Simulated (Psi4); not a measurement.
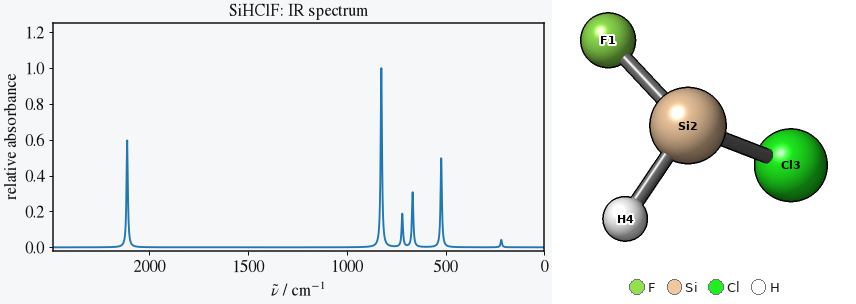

Infrared spectrum of SiHClF, SMILES F[SiH]Cl, doublet. Unscaled harmonic wavenumbers and double-harmonic intensities, PBE/6-31+G(d), Psi4, at a geometry relaxed at this level, isolated molecule. Lorentzian lines of 8 cm⁻¹ full width. Close modes add up in the curve.

Which lines are the most intense?

825.6 cm⁻¹ (172.4 km/mol), 2112.1 cm⁻¹ (101.1 km/mol) and 522.4 cm⁻¹ (85.5 km/mol).

List the modes.

| cm⁻¹ | km/mol |
| --- | --- |
| 218.4 | 7.1 |
| 522.4 | 85.5 |
| 667.1 | 52.5 |
| 719.6 | 31.4 |
| 825.6 | 172.4 |
| 2112.1 | 101.1 |

Known limits of this run: double-zeta basis.

Timing: the Psi4 run behind this (4 atoms in its input) took 65 s on one thread of Intel Xeon 6975P-C (Granite Rapids). Command: `psi4 -i calc.in -o calc.out -n 1`. The host was shared, so the time is rough.
